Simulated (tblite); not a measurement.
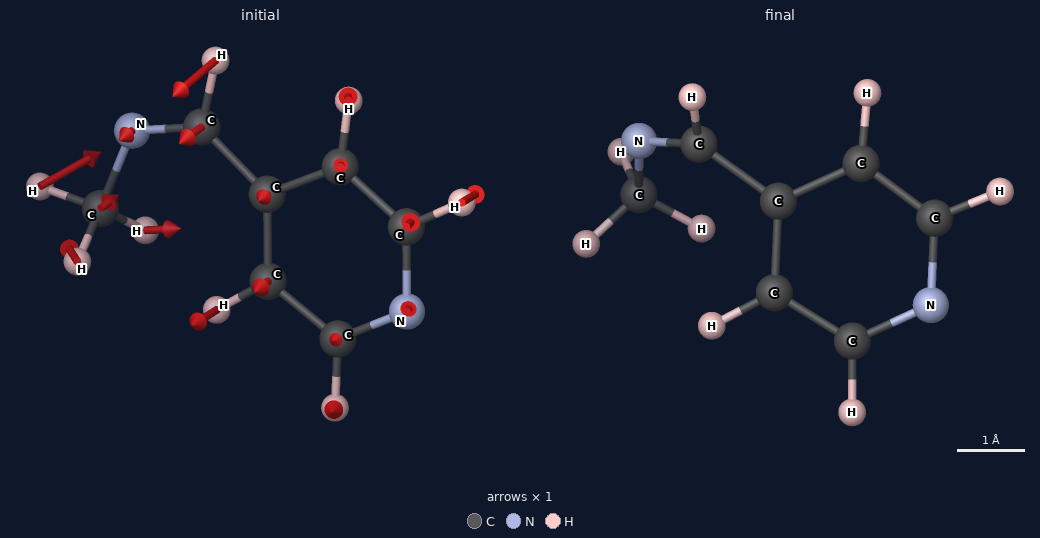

The structure of C7H8N2 before (left) and after (right) a relaxation, at one scale. The red arrows give the displacements, at their true length.

The picture is a ball-and-stick view, seen at a tilt.

Computed with GFN2-xTB geometry optimisation, gas phase in tblite 0.8.0. 

Question: Summarise the run.

Answer: The energy falls by 36.0 kJ/mol in 99 geometry steps. The largest moves after the best rigid fit, 1.19 Å, are those of H atoms. By element the largest moves are H 1.19 Å, C 0.62 Å, N 0.35 Å. Among the contacts that change: C–H 1.132 → 1.091 Å, C–C 1.439 → 1.477 Å, C–C 1.363 → 1.394 Å, C–H 1.054 → 1.079 Å. Bond angles that change, for instance: H–C–H 100.7° → 109.6°, N–C–H 115.6° → 108.2°, C–C–C 129.8° → 122.5°. Among other motions, torsion angles change about C–C by about 45°, C–N by about 45°.
